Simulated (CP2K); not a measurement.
# [GeH3]− (SMILES [GeH3-]) at MNDO

Aim: the vertical ionisation energy of [GeH3]− at MNDO, from 2 runs. 

The calculation is run with CP2K 2026.2.

5 further runs of the same task are left out: 5 set aside as unsound or not needed.

**1. The molecule**

[GeH3]−: 4 atoms, total charge -1, spin state singlet. SMILES: `[GeH3-]`. The shape comes from GFN2-xTB, which is rough for such elements, and wasn't checked as a minimum.

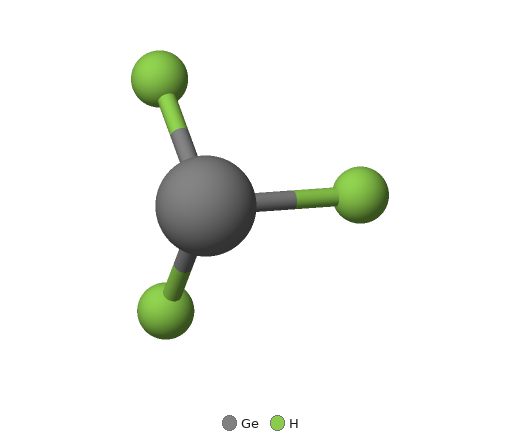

Viewed from a chosen angle; germanium grey, hydrogen green.

**2. Energy and gradient at MNDO**

File molecule.xyz:

```xyz
4

Ge     0.468920    -0.274960    -0.542070
H      0.935040     0.154290     1.089240
H     -0.940860    -1.090590     0.102250
H     -0.463100     1.211260    -0.649430
```

File calc.py:

```python
import numpy as np
from ase.io import read
from ase.calculators.cp2k import CP2K

atoms = read("molecule.xyz")
atoms.set_cell([13.9, 14.3, 13.7])
atoms.center()
inp = """
&FORCE_EVAL
 METHOD QS
 &DFT
  CHARGE -1
  MULTIPLICITY 1
  ! Quickstep
  &QS
   METHOD MNDO
   EPS_DEFAULT 1.0E-10
   &SE
    &COULOMB
     CUTOFF [angstrom] 50
     RC_RANGE [angstrom] 0
    &END COULOMB
    &EXCHANGE
     CUTOFF [angstrom] 50
     RC_RANGE [angstrom] 0
    &END EXCHANGE
   &END SE
  &END QS
  ! no periodic images
  &POISSON
   PERIODIC NONE
   POISSON_SOLVER ANALYTIC
  &END POISSON
  &SCF
   SCF_GUESS ATOMIC
   EPS_SCF 1.0E-07
   MAX_SCF 80
   ADDED_MOS 8
   &DIAGONALIZATION
    ALGORITHM STANDARD
   &END DIAGONALIZATION
   &MIXING
    METHOD DIRECT_P_MIXING
    ALPHA 0.4
   &END MIXING
  &END SCF
  ! extra output
  &PRINT
   &MOMENTS
    PERIODIC F
    REFERENCE COM
    MAX_MOMENT 1
   &END MOMENTS
   &MO ON
    ENERGIES T
    OCCUPATION_NUMBERS T
    NDIGITS 6
    &EACH
     QS_SCF 0
    &END EACH
    ADD_LAST NUMERIC
   &END MO
   &HIRSHFELD OFF
   &END HIRSHFELD
  &END PRINT
 &END DFT
 &SUBSYS
 &END SUBSYS
&END FORCE_EVAL
"""
calc = CP2K(command="cp2k.psmp -s", label="qs", inp=inp, basis_set=None, basis_set_file=None, potential_file=None, pseudo_potential=None, xc=None, cutoff=None, max_scf=None, charge=None, uks=False,
            force_eval_method=None, print_level="LOW", poisson_solver=None, stress_tensor=False)
atoms.calc = calc
e = atoms.get_potential_energy()
f = atoms.get_forces()
print(f"energy = {e:.6f} eV")
print("forces (eV/angstrom):")
for s, v in zip(atoms.get_chemical_symbols(), f):
    print(f"{s:2s} {v[0]:10.5f} {v[1]:10.5f} {v[2]:10.5f}")
```

Started as:

```console
$ OMP_NUM_THREADS=1 python calc.py
```

Output:

```text
energy = -120.120289 eV
forces (eV/angstrom):
Ge   -2.86273    1.68336    3.29088
H    -0.22665   -0.61647   -2.07852
H     1.79523    0.72246   -1.01917
H     1.29415   -1.78935   -0.19319
```

qs.out, shortened:

```text
CP2K| version string:                                       CP2K version 2026.2
[...]
 GLOBAL| Method name                                                        CP2K
[...]
 GLOBAL| Run type                                                   ENERGY_FORCE
[...]
 *** WARNING in qs_kind_types.F:2264 :: Information provided in the input ***
 *** file regarding BASIS for KIND <Ge> will be ignored!                  ***
 *** WARNING in qs_kind_types.F:2264 :: Information provided in the input ***
 *** file regarding BASIS for KIND <H> will be ignored!                   ***
[...]
 *** WARNING in qs_environment.F:2210 :: More added MOs requested than     ***
 *** available. The full set of unoccupied MOs will be used. Use           ***
 *** 'ADDED_MOS -1' to always use all available MOs and to get rid of this ***
[...]
                             - Atoms:                                          4
[...]
                             - Spherical basis functions:                      7
[...]
 Number of electrons:                                                          8
[...]
     1 P_Mix/Diag. 0.40E+00    0.0     0.71808428        -3.3378733824 -3.34E+00
[...]
    16 DIIS/Diag.  0.32E-07    0.0     0.00000009        -4.4143395992 -8.88E-16
  *** SCF run converged in    16 steps ***
  Core-core repulsion energy [eV]:                             98.68211545761369
  Core Hamiltonian energy [eV]:                              -168.37068483493124
  Two-electron integral energy [eV]:                         -100.86343986005261
  Electronic energy [eV]:                                    -218.80240476495754
  Total energy [eV]:                                         -120.12028930734385
  Atomic reference energy [eV]:                               122.62692816214546
  Heat of formation [kcal/mol]:                                57.80446978828642
[...]
 SE_DIPOLE| Moment [Debye]         -2.14569484       1.26323735       2.46285745
 SE_DIPOLE| Derivative [a.u.]       0.00000000       0.00000000       0.00000000
 ENERGY| Total FORCE_EVAL ( QS ) energy [hartree]             -4.414339599211605
[...]
```

It took 0.82 s on 1 thread of Arm Neoverse V1, shared host.

**3. Doublet neutral GeH3**

molecule.xyz is that of step 2.

File run.py:

```python
import numpy as np
from ase.io import read
from ase.calculators.cp2k import CP2K

atoms = read("molecule.xyz")
atoms.set_cell([13.9, 14.3, 13.7])
atoms.center()
inp = """
&FORCE_EVAL
   METHOD QUICKSTEP
   &DFT
      MULTIPLICITY 2
      UKS T
      &QS
         METHOD MNDO
         EPS_DEFAULT 1.0E-10
         &SE
            &COULOMB
               CUTOFF [angstrom] 50
               RC_RANGE [angstrom] 0
            &END COULOMB
            &EXCHANGE
               CUTOFF [angstrom] 50
               RC_RANGE [angstrom] 0
            &END EXCHANGE
         &END SE
      &END QS
      &POISSON
         PERIODIC NONE
         POISSON_SOLVER ANALYTIC
      &END POISSON
      &SCF
         SCF_GUESS ATOMIC
         EPS_SCF 1.0E-07
         MAX_SCF 40
         &OT
            MINIMIZER DIIS
            PRECONDITIONER FULL_ALL
         &END OT
         &OUTER_SCF
            EPS_SCF 1.0E-07
            MAX_SCF 10
         &END OUTER_SCF
      &END SCF
      &PRINT
         &MOMENTS
            PERIODIC F
            REFERENCE COM
            MAX_MOMENT 1
         &END MOMENTS
         &MO_CUBES
            NLUMO 3
            NHOMO -1
            WRITE_CUBE F
         &END MO_CUBES
         &HIRSHFELD OFF
         &END HIRSHFELD
      &END PRINT
   &END DFT
   &SUBSYS
   &END SUBSYS
&END FORCE_EVAL
"""
calc = CP2K(command="cp2k.psmp -s", label="molecule", inp=inp, basis_set=None, basis_set_file=None, potential_file=None, pseudo_potential=None, xc=None, cutoff=None, max_scf=None, charge=None, uks=False,
            force_eval_method=None, print_level="LOW", poisson_solver=None, stress_tensor=False)
atoms.calc = calc
e = atoms.get_potential_energy()
f = atoms.get_forces()
print(f"energy = {e:.6f} eV")
print("forces (eV/angstrom):")
for s, v in zip(atoms.get_chemical_symbols(), f):
    print(f"{s:2s} {v[0]:10.5f} {v[1]:10.5f} {v[2]:10.5f}")
```

Started as:

```console
$ OMP_NUM_THREADS=1 python run.py
```

Output:

```text
energy = -119.173654 eV
forces (eV/angstrom):
Ge   -4.12916    2.42796    4.75425
H     0.00059   -0.87536   -2.72862
H     2.35685    0.68639   -1.49290
H     1.77172   -2.23898   -0.53273
```

molecule.out, shortened:

```text
CP2K| version string:                                       CP2K version 2026.2
[...]
 GLOBAL| Method name                                                        CP2K
[...]
 GLOBAL| Run type                                                   ENERGY_FORCE
[...]
 *** WARNING in qs_kind_types.F:2264 :: Information provided in the input ***
 *** file regarding BASIS for KIND <Ge> will be ignored!                  ***
 *** WARNING in qs_kind_types.F:2264 :: Information provided in the input ***
 *** file regarding BASIS for KIND <H> will be ignored!                   ***
[...]
                             - Atoms:                                          4
[...]
                             - Spherical basis functions:                      7
[...]
 Number of electrons:                                                          4
[...]
     1 OT DIIS     0.15E+00    0.0     0.09838137        -3.8820883001 -3.88E+00
[...]
     9 OT DIIS     0.15E+00    0.0     0.00000008        -4.3795514041 -1.23E-11
  *** SCF run converged in     9 steps ***
  Core-core repulsion energy [eV]:                             98.68211545761369
  Core Hamiltonian energy [eV]:                              -149.37097607976941
  Two-electron integral energy [eV]:                         -136.96958750993463
  Electronic energy [eV]:                                    -217.85576983473672
  Total energy [eV]:                                         -119.17365437712303
  Atomic reference energy [eV]:                               122.62692816214546
  Heat of formation [kcal/mol]:                                79.63439160557074
[...]
 SE_DIPOLE| Moment [Debye]         -2.47404415       1.45033898       2.85838041
 SE_DIPOLE| Derivative [a.u.]       0.00000000       0.00000000       0.00000000
 *** WARNING in qs_scf_post_se.F:140 :: Printing of MO cube files not ***
 *** implemented for Semi-Empirical method.                           ***
 ENERGY| Total FORCE_EVAL ( QS ) energy [hartree]             -4.379551404123500
[...]
```

Run time: 1.5 s. Hardware: 1 thread of Arm Neoverse V1, shared host.

**4. Summary of results**

At MNDO:

| quantity | value |
| --- | --- |
| singlet [GeH3]−: total energy | -4.41434 Eh |
| singlet [GeH3]−: HOMO energy | -1.20 eV |
| singlet [GeH3]−: LUMO energy | 7.65 eV |
| singlet [GeH3]−: HOMO–LUMO gap | 8.85 eV |
| singlet [GeH3]−: heat of formation | 57.8 kcal/mol |
| doublet neutral GeH3: total energy | -4.37955 Eh |
| doublet neutral GeH3: dipole moment | 4.05 D |
| doublet neutral GeH3: heat of formation | 79.6 kcal/mol |
| vertical detachment energy (to the doublet neutral) | 0.947 eV |

**Reading.** The vertical ionisation energy comes to 0.95 eV (21.8 kcal/mol).
